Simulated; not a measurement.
**Molecular dynamics, with input and output: AlNH4O2 (part 1 of 2)**

AlNH4O2, computed with RKS PBE/def2-SVP.

One setting was made poor on purpose. It belongs to a series of runs on one base structure; here: dynamics from the start. Figures and captions count atoms from 1; the log counts them from 0 in places.

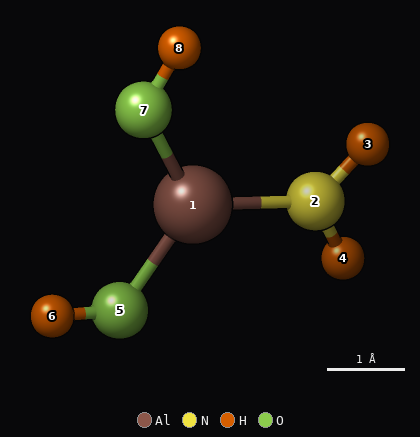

Figure 1. The starting structure (ball-and-stick view, seen at an oblique angle; atoms are numbered from 1 in the order of the input). Sticks mark near contacts. Bond lengths as drawn: Al–N 1.78 Å, Al–O 1.72 Å, H–N 1.02 Å and H–O 0.97 Å.

Input:
```yaml
crystal:
  periodic: [false, false, false]
  atoms:
    - { symbol: Al, position_ang: [0.064669, -0.265786, 0.124189] }
    - { symbol: "N", position_ang: [-0.045259, 0.008901, 1.876303] }
    - { symbol: H, position_ang: [-0.897662, 0.044502, 2.43638] }
    - { symbol: H, position_ang: [0.772821, 0.158175, 2.470228] }
    - { symbol: O, position_ang: [1.636834, -0.281552, -0.565986] }
    - { symbol: H, position_ang: [1.753592, -0.426309, -1.517202] }
    - { symbol: O, position_ang: [-1.287803, -0.514973, -0.90795] }
    - { symbol: H, position_ang: [-2.206992, -0.521559, -0.602362] }
basis:
  gaussian: { orbitals: def2-SVP }
hamiltonian:
  xc: pbe
md:
  timestep: 2.0
  n_steps: 40
  ensemble: nvt_nose_hoover
  temperature: 1000.0
  initial_velocities: maxwell_boltzmann
  seed: 497576
```

Run as:
```bash
dft run input.yaml --threads 1 --pin off --max-ram 2048MiB --backend cpu --events-out ev --progress --plain --runs-dir out
```

Output:
```
Engine: dft, x86_64-unknown-linux-gnu
Functional definition: PBE
  parameter kappa = 0.804
  parameter beta = 0.06672455060314922
  exchange = pbe_x(kappa = kappa, mu = beta*pi^2/3)
  correlation = pbe_c(beta = beta)
883 factors; their error is unknown
mean field evaluation 1: about -12214.3095 eV, gradient 1.0e2 eV
mean field evaluation 2: about -12157.4729 eV, gradient 1.9e2 eV
mean field evaluation 4: about -12233.0217 eV, gradient 1.7e1 eV
mean field evaluation 8: about -12233.5698 eV, gradient 3.2e-2 eV
mean field evaluation 16: about -12233.5320 eV, gradient 3.2e-5 eV
mean field -12233.53203055 eV, -449.5740099369 hartree, gradient 3.2e-5 eV, S^2 0.000000; 0 other end points of the search recorded, 0 dependent functions left out
the calculation of the forces begins
reference -12233.53206796 eV, -449.5740113117 hartree; 20, 20 occupied and 60, 60 virtual orbitals, 883 factors
md step     0: t =     0.00 fs  T =  1000.0 K  F+E_penalty+E_count = -12233.53203055 eV  E_kin = 0.775560 eV  conserved = -12232.75647056 eV  (26 SCF iters)
these checks for a lower state are left out or cut short: starts, cluster_reference, orbital_swaps, neighbouring_geometries, increment
883 factors; their error is unknown
mean field -12233.33985765 eV, -449.5669477130 hartree, gradient 1.8e-5 eV, S^2 0.000000; 0 other end points of the search recorded, 0 dependent functions left out
[... from here on the field's lines of each further geometry are left out, up to the last ...]
md step     1: t =     2.00 fs  T =   847.3 K  F+E_penalty+E_count = -12233.33985765 eV  E_kin = 0.657147 eV  conserved = -12232.68272097 eV  (27 SCF iters)
md step     2: t =     4.00 fs  T =   781.5 K  F+E_penalty+E_count = -12233.32375815 eV  E_kin = 0.606093 eV  conserved = -12232.71775590 eV  (27 SCF iters)
md step     3: t =     6.00 fs  T =   620.5 K  F+E_penalty+E_count = -12233.17749683 eV  E_kin = 0.481270 eV  conserved = -12232.69648429 eV  (28 SCF iters)
md step     4: t =     8.00 fs  T =   581.0 K  F+E_penalty+E_count = -12233.19409280 eV  E_kin = 0.450633 eV  conserved = -12232.74399723 eV  (26 SCF iters)
md step     5: t =    10.00 fs  T =   395.8 K  F+E_penalty+E_count = -12232.99678191 eV  E_kin = 0.307005 eV  conserved = -12232.69066920 eV  (27 SCF iters)
md step     6: t =    12.00 fs  T =   271.5 K  F+E_penalty+E_count = -12232.91814118 eV  E_kin = 0.210579 eV  conserved = -12232.70881988 eV  (28 SCF iters)
md step     7: t =    14.00 fs  T =   212.8 K  F+E_penalty+E_count = -12232.87599499 eV  E_kin = 0.165059 eV  conserved = -12232.71256915 eV  (29 SCF iters)
md step     8: t =    16.00 fs  T =   244.6 K  F+E_penalty+E_count = -12232.87790864 eV  E_kin = 0.189694 eV  conserved = -12232.69031862 eV  (28 SCF iters)
md step     9: t =    18.00 fs  T =   413.1 K  F+E_penalty+E_count = -12233.01465435 eV  E_kin = 0.320376 eV  conserved = -12232.69721833 eV  (28 SCF iters)
md step    10: t =    20.00 fs  T =   497.5 K  F+E_penalty+E_count = -12233.09186320 eV  E_kin = 0.385856 eV  conserved = -12232.71026878 eV  (28 SCF iters)
md step    11: t =    22.00 fs  T =   544.5 K  F+E_penalty+E_count = -12233.11237010 eV  E_kin = 0.422318 eV  conserved = -12232.69599416 eV  (28 SCF iters)
md step    12: t =    24.00 fs  T =   614.5 K  F+E_penalty+E_count = -12233.18736771 eV  E_kin = 0.476614 eV  conserved = -12232.71873695 eV  (28 SCF iters)
md step    13: t =    26.00 fs  T =   632.0 K  F+E_penalty+E_count = -12233.16644848 eV  E_kin = 0.490145 eV  conserved = -12232.68664082 eV  (27 SCF iters)
md step    14: t =    28.00 fs  T =   706.3 K  F+E_penalty+E_count = -12233.25306519 eV  E_kin = 0.547759 eV  conserved = -12232.71833549 eV  (28 SCF iters)
md step    15: t =    30.00 fs  T =   648.1 K  F+E_penalty+E_count = -12233.17374602 eV  E_kin = 0.502627 eV  conserved = -12232.68701422 eV  (27 SCF iters)
md step    16: t =    32.00 fs  T =   713.5 K  F+E_penalty+E_count = -12233.27815343 eV  E_kin = 0.553394 eV  conserved = -12232.74369698 eV  (28 SCF iters)
md step    17: t =    34.00 fs  T =   571.0 K  F+E_penalty+E_count = -12233.07837404 eV  E_kin = 0.442859 eV  conserved = -12232.65745890 eV  (27 SCF iters)
md step    18: t =    36.00 fs  T =   495.2 K  F+E_penalty+E_count = -12233.04643277 eV  E_kin = 0.384081 eV  conserved = -12232.68694528 eV  (26 SCF iters)
md step    19: t =    38.00 fs  T =   368.1 K  F+E_penalty+E_count = -12232.91886743 eV  E_kin = 0.285460 eV  conserved = -12232.66029454 eV  (28 SCF iters)
md step    20: t =    40.00 fs  T =   485.6 K  F+E_penalty+E_count = -12233.05654892 eV  E_kin = 0.376607 eV  conserved = -12232.70928194 eV  (27 SCF iters)
md step    21: t =    42.00 fs  T =   534.7 K  F+E_penalty+E_count = -12233.06446414 eV  E_kin = 0.414714 eV  conserved = -12232.68220332 eV  (27 SCF iters)
md step    22: t =    44.00 fs  T =   539.9 K  F+E_penalty+E_count = -12233.06040609 eV  E_kin = 0.418730 eV  conserved = -12232.67758743 eV  (27 SCF iters)
md step    23: t =    46.00 fs  T =   469.6 K  F+E_penalty+E_count = -12233.00051886 eV  E_kin = 0.364183 eV  conserved = -12232.67566219 eV  (28 SCF iters)
md step    24: t =    48.00 fs  T =   377.1 K  F+E_penalty+E_count = -12232.90249135 eV  E_kin = 0.292439 eV  conserved = -12232.65240297 eV  (27 SCF iters)
md step    25: t =    50.00 fs  T =   468.5 K  F+E_penalty+E_count = -12233.05341021 eV  E_kin = 0.363385 eV  conserved = -12232.73558363 eV  (28 SCF iters)
md step    26: t =    52.00 fs  T =   445.7 K  F+E_penalty+E_count = -12232.98493289 eV  E_kin = 0.345662 eV  conserved = -12232.68847316 eV  (26 SCF iters)
md step    27: t =    54.00 fs  T =   450.3 K  F+E_penalty+E_count = -12233.02259543 eV  E_kin = 0.349210 eV  conserved = -12232.72633906 eV  (27 SCF iters)
md step    28: t =    56.00 fs  T =   266.9 K  F+E_penalty+E_count = -12232.79390778 eV  E_kin = 0.207034 eV  conserved = -12232.64297165 eV  (28 SCF iters)
md step    29: t =    58.00 fs  T =   252.4 K  F+E_penalty+E_count = -12232.82243154 eV  E_kin = 0.195786 eV  conserved = -12232.68515726 eV  (28 SCF iters)
md step    30: t =    60.00 fs  T =   202.9 K  F+E_penalty+E_count = -12232.74901840 eV  E_kin = 0.157381 eV  conserved = -12232.65238511 eV  (29 SCF iters)
md step    31: t =    62.00 fs  T =   304.2 K  F+E_penalty+E_count = -12232.88354692 eV  E_kin = 0.235925 eV  conserved = -12232.71100578 eV  (28 SCF iters)
md step    32: t =    64.00 fs  T =   351.5 K  F+E_penalty+E_count = -12232.90179030 eV  E_kin = 0.272574 eV  conserved = -12232.69617019 eV  (29 SCF iters)
md step    33: t =    66.00 fs  T =   383.7 K  F+E_penalty+E_count = -12232.88665625 eV  E_kin = 0.297552 eV  conserved = -12232.66023239 eV  (27 SCF iters)
md step    34: t =    68.00 fs  T =   475.5 K  F+E_penalty+E_count = -12232.96740117 eV  E_kin = 0.368750 eV  conserved = -12232.67484835 eV  (28 SCF iters)
md step    35: t =    70.00 fs  T =   611.4 K  F+E_penalty+E_count = -12233.05953264 eV  E_kin = 0.474197 eV  conserved = -12232.66815109 eV  (27 SCF iters)
md step    36: t =    72.00 fs  T =   783.2 K  F+E_penalty+E_count = -12233.22927066 eV  E_kin = 0.607415 eV  conserved = -12232.71336417 eV  (27 SCF iters)
md step    37: t =    74.00 fs  T =   745.8 K  F+E_penalty+E_count = -12233.16055971 eV  E_kin = 0.578387 eV  conserved = -12232.68335904 eV  (26 SCF iters)
md step    38: t =    76.00 fs  T =   754.3 K  F+E_penalty+E_count = -12233.18176350 eV  E_kin = 0.585033 eV  conserved = -12232.70755333 eV  (28 SCF iters)
md step    39: t =    78.00 fs  T =   766.4 K  F+E_penalty+E_count = -12233.12593441 eV  E_kin = 0.594414 eV  conserved = -12232.65224852 eV  (27 SCF iters)
the calculation of the forces begins
reference -12233.20834121 eV, -449.5621145730 hartree; 20, 20 occupied and 60, 60 virtual orbitals, 883 factors
883 factors; their error is unknown
mean field -12233.20830287 eV, -449.5621131641 hartree, gradient 1.7e-5 eV, S^2 0.000000; 1 other end points of the search recorded, 0 dependent functions left out
the calculation of the forces begins
reference -12233.20834121 eV, -449.5621145730 hartree; 20, 20 occupied and 60, 60 virtual orbitals, 883 factors
md step    40: t =    80.00 fs  T =   810.6 K  F+E_penalty+E_count = -12233.20830287 eV  E_kin = 0.628697 eV  conserved = -12232.71072788 eV  (26 SCF iters)
```

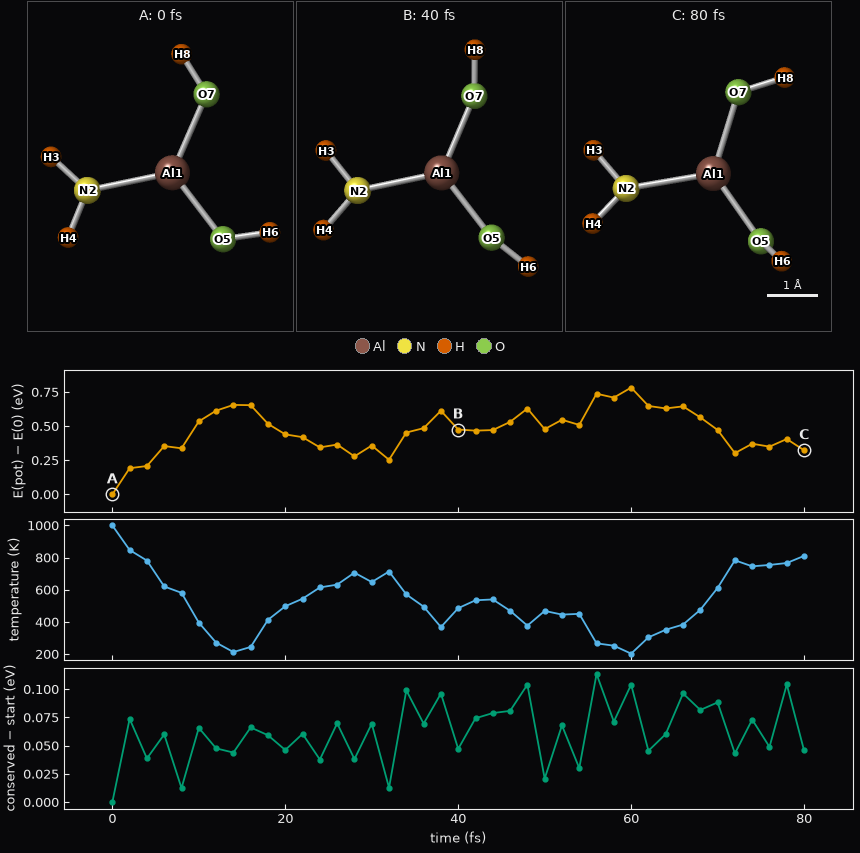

Figure 2. Frames of the molecular dynamics (ball-and-stick, seen at a tilt) above the curves, on which the letters mark them. The trajectory kept here has 41 frames over 80 fs. The temperature starts at 1000 K, ranges from 203 to 1000 K and averages 499 K over the second half. The potential energy ends 0.324 eV above its first value. The conserved quantity stays within 0.11 eV. After an unweighted best fit of the last frame on the first, the root-mean-square displacement is 0.44 Å, and H8 has moved furthest (0.81 Å).

```
Total energy: -12233.20834121 eV, -449.5621145730 hartree
Atom 0 at     0.083322    -0.302846     0.083052 Å, force     0.412379     0.613318     1.039115 eV/Å
Atom 1 at    -0.028227     0.012758     1.858155 Å, force    -2.453462    -0.559064    -1.144031 eV/Å
Atom 2 at    -0.937517     0.028479     2.358601 Å, force    -0.151939    -0.252446    -0.883293 eV/Å
Atom 3 at     0.520083     0.271161     2.624425 Å, force     2.322612     0.507141     1.106806 eV/Å
Atom 4 at     1.647217    -0.335118    -0.592223 Å, force     0.533679     0.223814    -0.489406 eV/Å
Atom 5 at     2.209840     0.243793    -1.144671 Å, force    -0.556899    -0.414919     0.374972 eV/Å
Atom 6 at    -1.400621    -0.441084    -0.755246 Å, force    -0.226623    -0.247631    -0.639492 eV/Å
Atom 7 at    -1.480756    -0.672773    -1.705284 Å, force     0.120253     0.129787     0.635330 eV/Å
Dipole moment:     0.081575     0.141409    -0.175629 e Å
```

Trajectory as extended XYZ (Å, eV, eV/Å), 41 frames, from step=0 to step=40:
```
8
Properties=species:S:1:pos:R:3:forces:R:3 step=0 time_fs=0.0 energy=-12233.53203 temperature=1000.0
Al    0.0647   -0.2658    0.1242    0.0009  -0.0023   0.0008
N    -0.0453    0.0089    1.8763   -0.0028   0.0027   0.0100
H    -0.8977    0.0445    2.4364    0.0133   0.0007  -0.0052
H     0.7728    0.1582    2.4702   -0.0090  -0.0025  -0.0045
O     1.6368   -0.2816   -0.5660    0.0005   0.0010  -0.0025
H     1.7536   -0.4263   -1.5172   -0.0019   0.0007   0.0046
O    -1.2878   -0.5150   -0.9080   -0.0180  -0.0010   0.0017
H    -2.2070   -0.5216   -0.6024    0.0170   0.0006  -0.0049
8
Properties=species:S:1:pos:R:3:forces:R:3 step=1 time_fs=2.0 energy=-12233.33986 temperature=847.3
Al    0.0627   -0.2585    0.1189    0.1086   0.0059   0.3089
N    -0.0464   -0.0094    1.8863   -1.5443   0.2626   0.8004
H    -0.9730    0.1014    2.4514    2.3860  -0.1605  -1.0542
H     0.8237    0.2392    2.3918   -0.7776  -0.0876   0.0950
O     1.6480   -0.2806   -0.5627   -0.2577   0.1084   0.6225
H     1.6479   -0.4691   -1.5019    0.1979  -0.1273  -0.7524
O    -1.2904   -0.5216   -0.9117    1.9338  -0.0867  -0.7366
H    -2.1456   -0.4674   -0.5432   -2.0465   0.0853   0.7164
8
Properties=species:S:1:pos:R:3:forces:R:3 step=2 time_fs=4.0 energy=-12233.32376 temperature=781.5
Al    0.0609   -0.2513    0.1141    0.2306   0.0092   0.7011
N    -0.0517   -0.0269    1.8984   -0.4496   0.3417  -0.0166
H    -0.9570    0.1523    2.4261    1.7555  -0.0906  -0.4759
H     0.8449    0.3169    2.3171   -1.1959  -0.2016   0.1761
O     1.6586   -0.2793   -0.5580   -0.5289  -0.2579  -0.9344
H     1.5497   -0.5167   -1.5153    0.4402   0.2175   0.6837
O    -1.2884   -0.5285   -0.9172   -1.0740   0.1660   0.5160
H    -2.1626   -0.4100   -0.4567    0.8221  -0.1843  -0.6500
8
Properties=species:S:1:pos:R:3:forces:R:3 step=3 time_fs=6.0 energy=-12233.17750 temperature=620.5
Al    0.0595   -0.2440    0.1102    0.3472  -0.0408   0.9648
N    -0.0583   -0.0435    1.9105    2.5795  -0.5535  -2.3545
H    -0.8738    0.1996    2.3825   -1.7617   0.7736   1.4915
H     0.8202    0.3868    2.2490   -0.6763  -0.1048   0.4114
O     1.6679   -0.2787   -0.5555   -0.9365  -0.4410  -1.3682
H     1.4684   -0.5560   -1.5026    0.7674   0.3753   1.0165
O    -1.2889   -0.5349   -0.9215   -1.8600   0.4222   1.0876
H    -2.1481   -0.3597   -0.3950    1.5403  -0.4310  -1.2491
8
Properties=species:S:1:pos:R:3:forces:R:3 step=4 time_fs=8.0 energy=-12233.19409 temperature=581.0
Al    0.0585   -0.2368    0.1077    0.4414  -0.1076   0.9590
N    -0.0578   -0.0617    1.9162    0.8751  -0.5642  -1.8442
H    -0.8580    0.2766    2.3961   -1.0992   0.4822   0.7953
H     0.7697    0.4528    2.1968    0.3935   0.2609   0.6198
O     1.6750   -0.2791   -0.5563   -0.9913  -0.1148  -0.1352
H     1.4164   -0.5809   -1.4510    0.7215   0.0083  -0.3263
O    -1.2940   -0.5404   -0.9231    0.0086   0.1568   0.2226
H    -2.0746   -0.3259   -0.3812   -0.3495  -0.1217  -0.2911
8
Properties=species:S:1:pos:R:3:forces:R:3 step=5 time_fs=10.0 energy=-12232.99678 temperature=395.8
Al    0.0582   -0.2297    0.1066    0.4920  -0.1501   0.7590
N    -0.0549   -0.0814    1.9167   -1.3744   1.3186   0.4380
H    -0.8843    0.3720    2.4401    1.3015  -1.0027  -1.0400
H     0.7342    0.5288    2.1682    0.2617  -0.1075   0.3308
O     1.6796   -0.2798   -0.5574   -0.8702   0.2341   0.8743
H     1.3921   -0.6056   -1.4119    0.5300  -0.3765  -1.3960
O    -1.2990   -0.5454   -0.9242    1.9594  -0.3757  -0.9529
H    -2.0145   -0.2967   -0.3785   -2.3000   0.4598   0.9868
8
Properties=species:S:1:pos:R:3:forces:R:3 step=6 time_fs=12.0 energy=-12232.91814 temperature=271.5
Al    0.0585   -0.2228    0.1066    0.4495  -0.2096   0.5464
N    -0.0557   -0.0974    1.9185   -0.7645   2.6612   1.2018
H    -0.8608    0.4292    2.4443    1.2010  -1.4704  -1.2715
H     0.7087    0.6007    2.1523   -0.2372  -0.9550  -0.0709
O     1.6822   -0.2799   -0.5565   -1.2570  -0.2600  -0.3708
H     1.3880   -0.6446   -1.4261    0.8843   0.1258  -0.0910
O    -1.2993   -0.5514   -0.9276   -0.4559   0.5252   0.8902
H    -2.0424   -0.2498   -0.3380    0.1800  -0.4174  -0.8343
8
Properties=species:S:1:pos:R:3:forces:R:3 step=7 time_fs=14.0 energy=-12232.87600 temperature=212.8
Al    0.0596   -0.2163    0.1074    0.3694  -0.3514   0.3918
N    -0.0587   -0.1062    1.9235    1.0243   1.9523   0.0673
H    -0.7912    0.4300    2.3998   -0.9439  -0.5287  -0.0701
H     0.6741    0.6361    2.1336    0.1212  -1.1245  -0.1441
O     1.6817   -0.2807   -0.5564   -1.3565  -0.5955  -1.1085
H     1.4179   -0.6789   -1.4439    0.9659   0.5028   0.7614
O    -1.3006   -0.5561   -0.9289   -1.2739   0.9692   1.5782
H    -2.0635   -0.2189   -0.3294    1.0935  -0.8242  -1.4761
8
Properties=species:S:1:pos:R:3:forces:R:3 step=8 time_fs=16.0 energy=-12232.87791 temperature=244.6
Al    0.0611   -0.2102    0.1087    0.2604  -0.5546   0.1956
N    -0.0589   -0.1096    1.9288    2.3828  -0.0505  -1.5541
H    -0.7577    0.4106    2.3526   -3.1708   0.8779   1.2529
H     0.6441    0.6285    2.1094    1.0111  -0.4413   0.1263
O     1.6780   -0.2829   -0.5590   -1.0023  -0.2295  -0.2813
H     1.4847   -0.6940   -1.4326    0.6001   0.1892   0.0597
O    -1.3051   -0.5585   -0.9264    0.2353   0.4526   0.6210
H    -2.0427   -0.2196   -0.3773   -0.3166  -0.2438  -0.4200
8
Properties=species:S:1:pos:R:3:forces:R:3 step=9 time_fs=18.0 energy=-12233.01465 temperature=413.1
Al    0.0630   -0.2049    0.1104    0.0593  -0.7190  -0.1527
N    -0.0524   -0.1131    1.9298   -0.8470   1.1163  -0.2042
H    -0.8457    0.4248    2.3533   -0.0193  -0.8465  -0.3407
H     0.6528    0.6039    2.0900    1.1486   0.1698   0.4931
O     1.6718   -0.2857   -0.5623   -0.6744   0.3442   0.8965
H     1.5747   -0.7018   -1.4189    0.2828  -0.3238  -0.9709
O    -1.3090   -0.5598   -0.9223    2.4542  -0.4416  -0.7052
H    -2.0340   -0.2296   -0.4415   -2.4042   0.7006   0.9840
8
Properties=species:S:1:pos:R:3:forces:R:3 step=10 time_fs=20.0 energy=-12233.09186 temperature=497.5
Al    0.0650   -0.2006    0.1118   -0.1957  -0.8035  -0.3533
N    -0.0483   -0.1135    1.9302   -1.6048   2.0263   0.3728
H    -0.9346    0.4066    2.3410    1.9011  -1.3181  -0.9109
H     0.7055    0.5858    2.0895    0.0273  -0.2477   0.5723
O     1.6640   -0.2876   -0.5634   -0.4494  -0.1619  -0.2098
H     1.6756   -0.7221   -1.4424    0.1338   0.2540   0.2825
O    -1.3070   -0.5621   -0.9200   -0.2387   0.6844   0.8042
H    -2.1174   -0.2128   -0.4680    0.4264  -0.4336  -0.5578
8
Properties=species:S:1:pos:R:3:forces:R:3 step=11 time_fs=22.0 energy=-12233.11237 temperature=544.5
Al    0.0668   -0.1975    0.1127   -0.3355  -0.8702  -0.3677
N    -0.0487   -0.1084    1.9317   -0.1871   1.5972  -0.2613
H    -0.9507    0.3378    2.2937    1.4461  -0.5147  -0.3030
H     0.7594    0.5582    2.1109   -0.9655  -0.6068   0.5401
O     1.6551   -0.2900   -0.5650   -0.0117  -0.5607  -1.0819
H     1.7819   -0.7326   -1.4551   -0.2244   0.7128   1.2527
O    -1.3056   -0.5628   -0.9157   -1.5289   1.1095   1.1776
H    -2.1846   -0.2125   -0.5159    1.8069  -0.8670  -0.9566
8
Properties=species:S:1:pos:R:3:forces:R:3 step=12 time_fs=24.0 energy=-12233.18737 temperature=614.5
Al    0.0680   -0.1956    0.1130   -0.3412  -0.9430  -0.3585
N    -0.0495   -0.0989    1.9324    2.9210  -0.3790  -2.0259
H    -0.9115    0.2492    2.2347   -1.8033   1.1358   1.2366
H     0.7763    0.5072    2.1531   -0.9113  -0.2739   0.6339
O     1.6461   -0.2937   -0.5692    0.0144  -0.0908  -0.1656
H     1.8798   -0.7159   -1.4199   -0.2512   0.2824   0.4020
O    -1.3078   -0.5609   -0.9085    0.0630   0.4903   0.4594
H    -2.1827   -0.2455   -0.6007    0.3085  -0.2218  -0.1819
```

Run time: the PBE/def2-SVP dynamics run behind this (8 atoms in its input) needed 64 s (wall time) on one thread of AMD EPYC 7B13 (Zen 3), with a peak memory of 0.16 GiB. The host was shared, and the program was a development build.
